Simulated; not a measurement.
**Geometry relaxation of C$_{5}$H$_{12}$Si**

The run: geometry relaxation of C$_{5}$H$_{12}$Si, SMILES C=C[Si](C)(C)C. Method and program: PBE0/def2-SVP, RKS.

The geometry comes from this level: PBE0-D4/def2-TZVP. Figures and captions count atoms from 1; the log counts them from 0 in places.

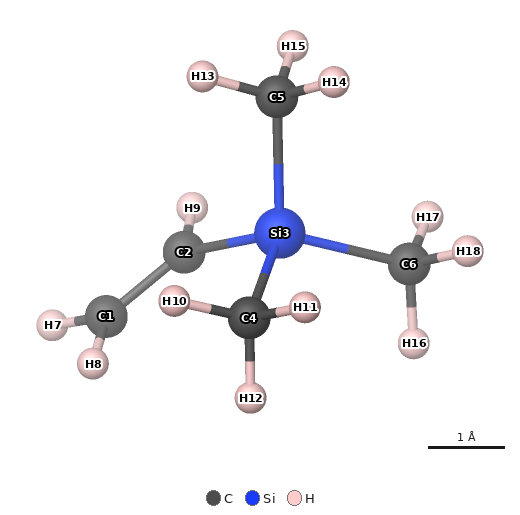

The input geometry (ball-and-stick view, seen at a tilt; atoms are numbered from 1 in the order of the input).

**The input**
```yaml
basis:
  gaussian:
    orbitals: def2-SVP
crystal:
  periodic: [false, false, false]
  atoms:
    - {symbol: C, position_ang: [-2.463470, -0.560850, 0.441110]}
    - {symbol: C, position_ang: [-1.600000, 0.041460, -0.372240]}
    - {symbol: Si, position_ang: [0.250010, 0.097990, -0.111240]}
    - {symbol: C, position_ang: [0.693770, -0.817270, 1.461280]}
    - {symbol: C, position_ang: [0.791320, 1.889350, 0.012330]}
    - {symbol: C, position_ang: [1.095130, -0.702450, -1.581740]}
    - {symbol: H, position_ang: [-3.533840, -0.570330, 0.252000]}
    - {symbol: H, position_ang: [-2.138230, -1.076560, 1.340760]}
    - {symbol: H, position_ang: [-2.008990, 0.536650, -1.254490]}
    - {symbol: H, position_ang: [0.218540, -0.365270, 2.335650]}
    - {symbol: H, position_ang: [1.775050, -0.792910, 1.621980]}
    - {symbol: H, position_ang: [0.389440, -1.865980, 1.413780]}
    - {symbol: H, position_ang: [0.321910, 2.383320, 0.866720]}
    - {symbol: H, position_ang: [1.875770, 1.963820, 0.132240]}
    - {symbol: H, position_ang: [0.516990, 2.446350, -0.887640]}
    - {symbol: H, position_ang: [0.807560, -1.752570, -1.676110]}
    - {symbol: H, position_ang: [0.825840, -0.197420, -2.513330]}
    - {symbol: H, position_ang: [2.183160, -0.657310, -1.481070]}
hamiltonian:
  xc: pbe0
relax: {}
```

Machine: 8 threads of Arm Neoverse V2, 24 GiB of memory available, shared host.

Launched with:
```bash
dft run run.yaml --threads 8 --pin off --max-ram 17400MiB --events-out events.jsonl --progress --plain --runs-dir runs
```

**The program's output**
```
The last accepted step is kept in runs//last_step.txt (removed where the run ends without a failure and the disk answers)
Functional definition: PBE0
  name "PBE0"
  parameter a = 0.25
  parameter kappa = 0.804
  parameter beta = 0.06672455060314922
  exchange = (1 - a)*pbe_x(kappa = kappa, mu = beta*pi^2/3) + a*exact_x
  correlation = pbe_c(beta = beta)
1652 factors; integrals over basis functions are off by at most 4.3e-4 eV
mean field evaluation 1: about -13229.5560 eV, gradient 7.3e1 eV
mean field evaluation 2: about -13228.6474 eV, gradient 7.3e1 eV
mean field evaluation 4: about -13242.5508 eV, gradient 2.8e0 eV
mean field evaluation 8: about -13242.5830 eV, gradient 8.5e-2 eV
mean field evaluation 16: about -13242.5830 eV, gradient 1.9e-5 eV
mean field -13242.58302960 eV, -486.6559501928 hartree, gradient 1.9e-5 eV, S^2 0.000000; 0 other end points of the search recorded, 0 dependent functions left out
the calculation of the forces begins
reference -13242.58306158 eV, -486.6559513680 hartree; 28, 28 occupied and 120, 120 virtual orbitals, 1652 factors
relax step   1: F+E_penalty+E_count = -13242.58302960 eV  Δ(F+E_penalty+E_count) = +0.000e0 eV  max|allowed force component| = 3.390e-1 eV/Å  Δτ_max = 0.0000 Å  (26 SCF iters, accepted)
these checks for a lower state are left out or cut short: starts, cluster_reference, orbital_swaps, neighbouring_geometries, increment
1652 factors; integrals over basis functions are off by at most 4.4e-4 eV
mean field -13242.60427095 eV, -486.6567307980 hartree, gradient 1.5e-5 eV, S^2 0.000000; 0 other end points of the search recorded, 0 dependent functions left out
the calculation of the forces begins
reference -13242.60430305 eV, -486.6567319773 hartree; 28, 28 occupied and 120, 120 virtual orbitals, 1652 factors
relax step   2: F+E_penalty+E_count = -13242.60427095 eV  Δ(F+E_penalty+E_count) = -2.124e-2 eV  max|allowed force component| = 8.023e-2 eV/Å  Δτ_max = 0.0226 Å  (29 SCF iters, accepted)
these checks for a lower state are left out or cut short: starts, cluster_reference, orbital_swaps, neighbouring_geometries, increment
1652 factors; integrals over basis functions are off by at most 4.5e-4 eV
mean field -13242.60612587 eV, -486.6567989651 hartree, gradient 1.6e-5 eV, S^2 0.000000; 0 other end points of the search recorded, 0 dependent functions left out
the calculation of the forces begins
reference -13242.60615803 eV, -486.6568001467 hartree; 28, 28 occupied and 120, 120 virtual orbitals, 1652 factors
relax step   3: F+E_penalty+E_count = -13242.60612587 eV  Δ(F+E_penalty+E_count) = -1.855e-3 eV  max|allowed force component| = 1.440e-2 eV/Å  Δτ_max = 0.0090 Å  (23 SCF iters, accepted)
these checks for a lower state are left out or cut short: starts, cluster_reference, orbital_swaps, neighbouring_geometries, increment
1652 factors; integrals over basis functions are off by at most 4.5e-4 eV
mean field evaluation 32: about -13242.6061 eV, gradient 3.1e-5 eV
mean field -13242.60612306 eV, -486.6567988615 hartree, gradient 4.9e-5 eV, S^2 0.000000; 0 other end points of the search recorded, 0 dependent functions left out
the calculation of the forces begins
reference -13242.60615521 eV, -486.6568000431 hartree; 28, 28 occupied and 120, 120 virtual orbitals, 1652 factors
relax step   4: F+E_penalty+E_count = -13242.60612306 eV  Δ(F+E_penalty+E_count) = +2.820e-6 eV  max|allowed force component| = 1.515e-2 eV/Å  Δτ_max = 0.0020 Å  (19 SCF iters, rejected (line search))
these checks for a lower state are left out or cut short: starts, cluster_reference, orbital_swaps, neighbouring_geometries, increment
1652 factors; integrals over basis functions are off by at most 4.5e-4 eV
mean field -13242.60613809 eV, -486.6567994138 hartree, gradient 1.9e-5 eV, S^2 0.000000; 0 other end points of the search recorded, 0 dependent functions left out
the calculation of the forces begins
reference -13242.60617024 eV, -486.6568005955 hartree; 28, 28 occupied and 120, 120 virtual orbitals, 1652 factors
relax step   5: F+E_penalty+E_count = -13242.60613809 eV  Δ(F+E_penalty+E_count) = -1.221e-5 eV  max|allowed force component| = 2.888e-3 eV/Å  Δτ_max = 0.0010 Å  (19 SCF iters, accepted)
```

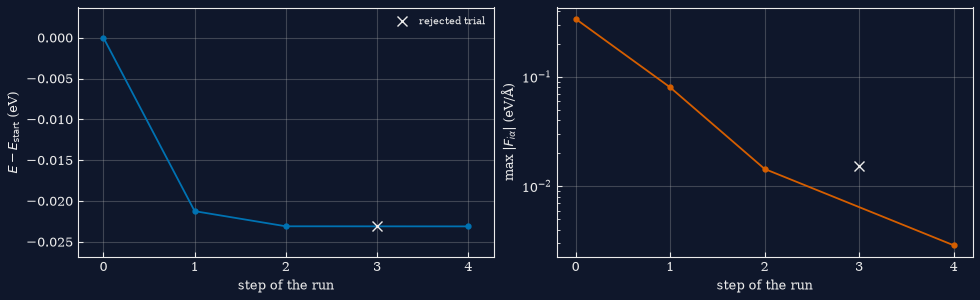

Progress of the relaxation, step by step (the first geometry is step 0 here and step 1 in the log).

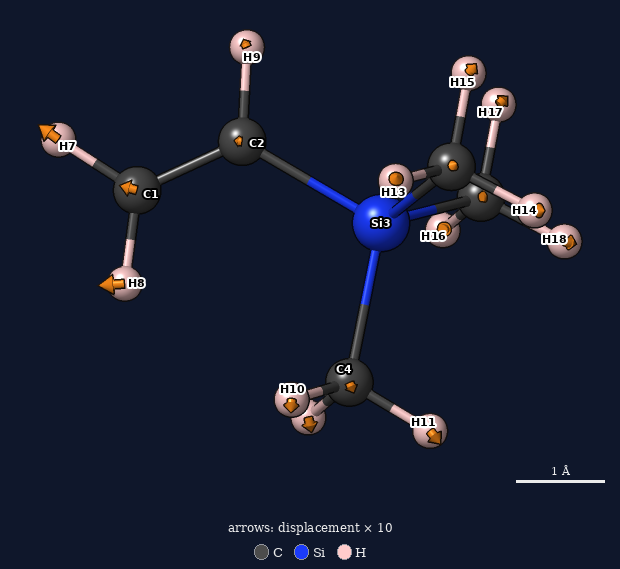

The starting structure with the displacements as orange arrows, magnified 10 times (ball-and-stick view, seen at a tilt). The two geometries are laid on each other by the best rigid fit. The energy falls by 0.023 eV in 4 geometry steps. The largest force component goes from 0.34 to 0.0029 eV/Å. The line search rejected the trial step at point 3 (counted from 0) and went back. The atom that moves furthest after the best rigid fit is H8 (0.033 Å). Largest moves by element: H 0.033 Å, C 0.022 Å, Si 0.002 Å. Among the contacts that change: C2–Si3 1.869 → 1.881 Å, Si3–C5 1.875 → 1.886 Å, C1–H7 1.087 → 1.096 Å, C1–C2 1.330 → 1.338 Å. (Atoms are counted from 1 in the order of the input.)

```
1652 factors; integrals over basis functions are off by at most 4.5e-4 eV
mean field -13242.60613809 eV, -486.6567994138 hartree, gradient 1.9e-5 eV, S^2 0.000000; 1 other end points of the search recorded, 0 dependent functions left out
the calculation of the forces begins
reference -13242.60617024 eV, -486.6568005955 hartree; 28, 28 occupied and 120, 120 virtual orbitals, 1652 factors
Total energy: -13242.60617024 eV, -486.6568005955 hartree
Atom 0 at    -2.485393    -0.564097     0.443197 Å, force     0.001895    -0.001237    -0.000240 eV/Å
Atom 1 at    -1.609955     0.039029    -0.370061 Å, force    -0.002888    -0.001106     0.001220 eV/Å
Atom 2 at     0.252107     0.097357    -0.110119 Å, force     0.000629     0.000426    -0.000245 eV/Å
Atom 3 at     0.704673    -0.821578     1.470149 Å, force     0.001624    -0.000590     0.001189 eV/Å
Atom 4 at     0.795711     1.899149     0.011576 Å, force     0.000437     0.001573    -0.000141 eV/Å
Atom 5 at     1.101040    -0.705562    -1.590466 Å, force     0.000399    -0.000540    -0.001451 eV/Å
Atom 6 at    -3.563818    -0.568979     0.245215 Å, force    -0.000172     0.000866    -0.000408 eV/Å
Atom 7 at    -2.166665    -1.086688     1.352817 Å, force    -0.001456     0.000222     0.000386 eV/Å
Atom 8 at    -2.017328     0.539618    -1.261222 Å, force     0.000931     0.000230     0.000030 eV/Å
Atom 9 at     0.224916    -0.368208     2.352006 Å, force    -0.000322     0.000185    -0.000584 eV/Å
Atom 10 at     1.794119    -0.794539     1.632294 Å, force    -0.000347     0.000048     0.000051 eV/Å
Atom 11 at     0.400729    -1.879300     1.422935 Å, force    -0.000207     0.000353    -0.000511 eV/Å
Atom 12 at     0.321515     2.399457     0.870584 Å, force    -0.000027    -0.000472    -0.000222 eV/Å
Atom 13 at     1.888227     1.975359     0.134299 Å, force    -0.000239    -0.000208     0.000051 eV/Å
Atom 14 at     0.521051     2.459264    -0.896575 Å, force     0.000122    -0.000534    -0.000106 eV/Å
Atom 15 at     0.809862    -1.763165    -1.689247 Å, force    -0.000142     0.000403     0.000278 eV/Å
Atom 16 at     0.831629    -0.194281    -2.528504 Å, force     0.000067     0.000382     0.000438 eV/Å
Atom 17 at     2.197541    -0.662816    -1.488887 Å, force    -0.000304    -0.000000     0.000266 eV/Å
Dipole moment:     0.036753    -0.000664     0.007954 e Å
```

**Trajectory as extended XYZ (Å, eV, eV/Å), 5 frames, from step=1 to step=5**
```
18
Properties=species:S:1:pos:R:3:forces:R:3 step=1 energy=-13242.58303
C    -2.4635   -0.5608    0.4411   -0.1202  -0.0700   0.0904
C    -1.6000    0.0415   -0.3722    0.2198   0.0766  -0.0816
Si    0.2500    0.0980   -0.1112    0.0251   0.0086  -0.0094
C     0.6938   -0.8173    1.4613   -0.0132   0.0582  -0.0971
C     0.7913    1.8894    0.0123   -0.0213  -0.1100  -0.0126
C     1.0951   -0.7025   -1.5817   -0.0404   0.0550   0.0896
H    -3.5338   -0.5703    0.2520   -0.3390  -0.0048  -0.0565
H    -2.1382   -1.0766    1.3408    0.0848  -0.1690   0.2907
H    -2.0090    0.5366   -1.2545   -0.1090   0.1455  -0.2573
H     0.2185   -0.3653    2.3356   -0.1265   0.1186   0.2356
H     1.7751   -0.7929    1.6220    0.2843   0.0026   0.0491
H     0.3894   -1.8660    1.4138   -0.0804  -0.2813  -0.0099
H     0.3219    2.3833    0.8667   -0.1246   0.1367   0.2283
H     1.8758    1.9638    0.1322    0.2869   0.0263   0.0333
H     0.5170    2.4463   -0.8876   -0.0708   0.1504  -0.2363
H     0.8076   -1.7526   -1.6761   -0.0753  -0.2822  -0.0294
H     0.8258   -0.1974   -2.5133   -0.0687   0.1312  -0.2484
H     2.1832   -0.6573   -1.4811    0.2887   0.0077   0.0215
18
Properties=species:S:1:pos:R:3:forces:R:3 step=2 energy=-13242.60427
C    -2.4792   -0.5638    0.4431    0.0062   0.0079  -0.0097
C    -1.6071    0.0401   -0.3714   -0.0081  -0.0114   0.0164
Si    0.2504    0.0979   -0.1111    0.0215   0.0013   0.0015
C     0.7006   -0.8194    1.4659    0.0022   0.0017  -0.0025
C     0.7951    1.8949    0.0118   -0.0060  -0.0015  -0.0027
C     1.0997   -0.7039   -1.5866   -0.0064   0.0018  -0.0004
H    -3.5560   -0.5704    0.2489   -0.0802   0.0008  -0.0175
H    -2.1574   -1.0842    1.3500    0.0191  -0.0408   0.0696
H    -2.0154    0.5392   -1.2600   -0.0303   0.0373  -0.0661
H     0.2227   -0.3659    2.3459   -0.0326   0.0284   0.0617
H     1.7880   -0.7934    1.6270    0.0718   0.0007   0.0128
H     0.3962   -1.8746    1.4188   -0.0206  -0.0724  -0.0003
H     0.3226    2.3930    0.8702   -0.0307   0.0381   0.0575
H     1.8856    1.9702    0.1333    0.0722   0.0049   0.0086
H     0.5202    2.4548   -0.8938   -0.0168   0.0412  -0.0597
H     0.8101   -1.7598   -1.6833   -0.0177  -0.0725  -0.0106
H     0.8300   -0.1951   -2.5233   -0.0157   0.0320  -0.0655
H     2.1940   -0.6597   -1.4851    0.0724   0.0025   0.0070
18
Properties=species:S:1:pos:R:3:forces:R:3 step=3 energy=-13242.60613
C    -2.4849   -0.5638    0.4432    0.0071  -0.0014  -0.0058
C    -1.6095    0.0393   -0.3704   -0.0144  -0.0047   0.0081
Si    0.2522    0.0973   -0.1100   -0.0052   0.0023  -0.0038
C     0.7043   -0.8216    1.4702    0.0052  -0.0022   0.0042
C     0.7954    1.8991    0.0116    0.0032   0.0054   0.0004
C     1.1008   -0.7056   -1.5904    0.0036  -0.0023  -0.0044
H    -3.5634   -0.5693    0.2453   -0.0001   0.0026  -0.0001
H    -2.1657   -1.0865    1.3526   -0.0022   0.0006   0.0010
H    -2.0172    0.5399   -1.2614    0.0023   0.0000  -0.0008
H     0.2249   -0.3683    2.3523   -0.0008   0.0009  -0.0018
H     1.7938   -0.7946    1.6321    0.0002  -0.0002   0.0007
H     0.4005   -1.8794    1.4233   -0.0007   0.0011  -0.0018
H     0.3215    2.3996    0.8707    0.0000  -0.0021  -0.0002
H     1.8879    1.9752    0.1342    0.0014   0.0010   0.0005
H     0.5208    2.4596   -0.8964   -0.0001  -0.0028  -0.0001
H     0.8099   -1.7633   -1.6892   -0.0003   0.0011   0.0017
H     0.8314   -0.1947   -2.5287   -0.0005   0.0013   0.0025
H     2.1972   -0.6626   -1.4888    0.0015  -0.0006  -0.0004
18
Properties=species:S:1:pos:R:3:forces:R:3 step=4 energy=-13242.60612 accepted=F
C    -2.4858   -0.5652    0.4426    0.0011   0.0152   0.0096
C    -1.6102    0.0386   -0.3701   -0.0017  -0.0055  -0.0012
Si    0.2519    0.0973   -0.1101    0.0030  -0.0011  -0.0006
C     0.7049   -0.8216    1.4701    0.0011  -0.0009   0.0018
C     0.7958    1.8990    0.0115   -0.0014   0.0023  -0.0002
C     1.1012   -0.7054   -1.5904    0.0001  -0.0009  -0.0021
H    -3.5644   -0.5678    0.2459    0.0016  -0.0055  -0.0044
H    -2.1674   -1.0863    1.3532   -0.0007  -0.0043  -0.0031
H    -2.0176    0.5392   -1.2613    0.0011   0.0010   0.0005
H     0.2250   -0.3684    2.3519   -0.0002  -0.0002  -0.0004
H     1.7944   -0.7942    1.6322   -0.0014   0.0003  -0.0005
H     0.4013   -1.8794    1.4228   -0.0003   0.0006  -0.0002
H     0.3214    2.3995    0.8704    0.0002  -0.0001  -0.0005
H     1.8883    1.9753    0.1345   -0.0014  -0.0013  -0.0001
H     0.5214    2.4590   -0.8967    0.0002  -0.0003   0.0003
H     0.8099   -1.7630   -1.6895    0.0000   0.0007   0.0000
H     0.8321   -0.1938   -2.5284    0.0002  -0.0001   0.0004
H     2.1977   -0.6628   -1.4886   -0.0014   0.0003   0.0007
18
Properties=species:S:1:pos:R:3:forces:R:3 step=5 energy=-13242.60614
C    -2.4854   -0.5641    0.4432    0.0019  -0.0012  -0.0002
C    -1.6100    0.0390   -0.3701   -0.0029  -0.0011   0.0012
Si    0.2521    0.0974   -0.1101    0.0006   0.0004  -0.0002
C     0.7047   -0.8216    1.4701    0.0016  -0.0006   0.0012
C     0.7957    1.8991    0.0116    0.0004   0.0016  -0.0001
C     1.1010   -0.7056   -1.5905    0.0004  -0.0005  -0.0015
H    -3.5638   -0.5690    0.2452   -0.0002   0.0009  -0.0004
H    -2.1667   -1.0867    1.3528   -0.0015   0.0002   0.0004
H    -2.0173    0.5396   -1.2612    0.0009   0.0002   0.0000
H     0.2249   -0.3682    2.3520   -0.0003   0.0002  -0.0006
H     1.7941   -0.7945    1.6323   -0.0003   0.0000   0.0001
H     0.4007   -1.8793    1.4229   -0.0002   0.0004  -0.0005
H     0.3215    2.3995    0.8706    0.0000  -0.0005  -0.0002
H     1.8882    1.9754    0.1343   -0.0002  -0.0002   0.0001
H     0.5211    2.4593   -0.8966    0.0001  -0.0005  -0.0001
H     0.8099   -1.7632   -1.6892   -0.0001   0.0004   0.0003
H     0.8316   -0.1943   -2.5285    0.0001   0.0004   0.0004
H     2.1975   -0.6628   -1.4889   -0.0003   0.0000   0.0003
```

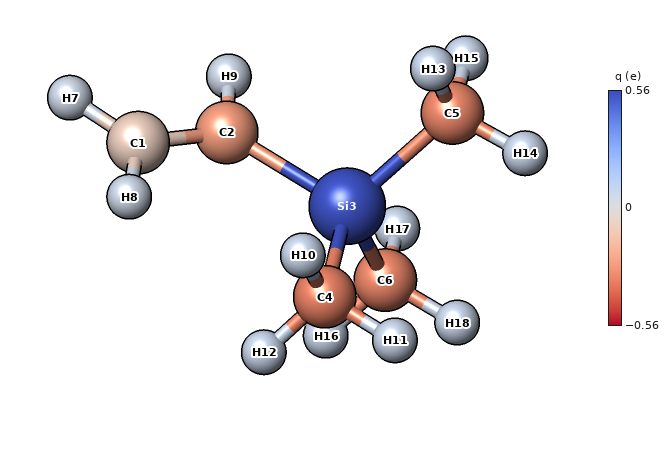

Mulliken charges, as the colour of each atom (ball-and-stick view, seen at a tilt; atoms are numbered from 1 in the order of the input; Mulliken charges depend strongly on the basis). By element: C −0.33 to −0.08, Si +0.54 and H +0.05 to +0.07 e.

**Results in brief**

- outcome: converged
- total energy: −486.656801 hartree
- basis functions: 148
- largest force: 0.003 eV/Å
- SCF solution under orbital rotations: stable
- dipole moment: 0.18 D
- wall time: 9.9 s (CPU time 70 s)
- peak memory: 0.45 GiB
